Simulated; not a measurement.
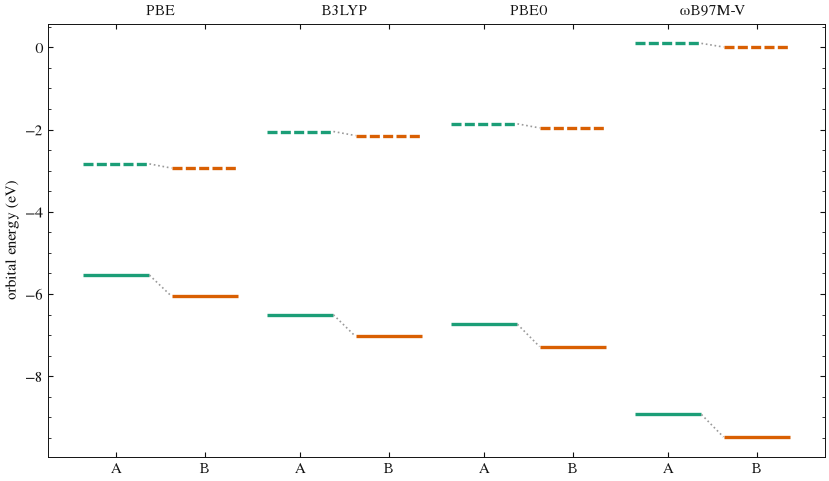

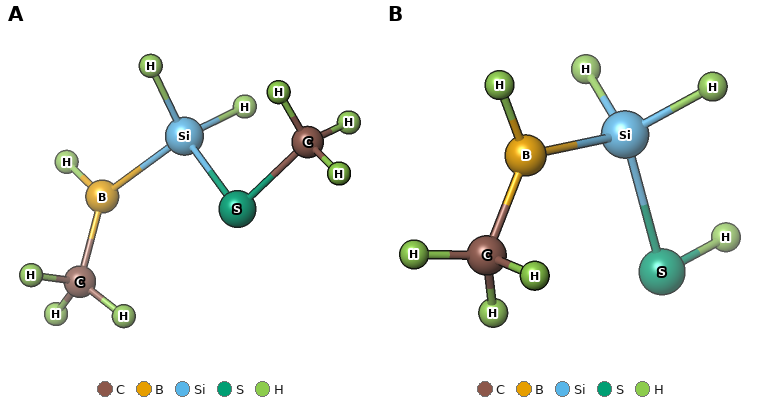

One change: A, C₂H₉BSSi (SMILES CB[SiH2]SC), becomes B, CH₇BSSi (SMILES CB[SiH2]S). CH₃ on S is replaced by H. HOMO (solid) and LUMO (dashed) computed in def2-TZVPP at PBE0-D4/def2-TZVP geometries, both minima by their frequencies, gas phase. Empty levels above zero depend strongly on the basis.

Q: What does the change do to HOMO and LUMO?

A: PBE: the HOMO falls by 0.51 eV, the LUMO falls by 0.10 eV, and the separation goes from 2.71 to 3.12 eV. B3LYP: the HOMO falls by 0.53 eV, the LUMO falls by 0.10 eV, and the separation goes from 4.46 to 4.89 eV. PBE0: the HOMO falls by 0.54 eV, the LUMO falls by 0.10 eV, and the separation goes from 4.88 to 5.32 eV. ωB97M-V: the HOMO falls by 0.55 eV, the LUMO falls by 0.09 eV, and the separation goes from 9.03 to 9.49 eV.

Q: Do the functionals agree on the effect?

A: They agree on the direction for both levels; the HOMO shift lies between −0.55 and −0.51 eV and the LUMO shift between −0.10 and −0.09 eV, while the separations themselves differ by up to 6.4 eV between functionals.

Known limits of this run: one conformer of each flexible molecule.
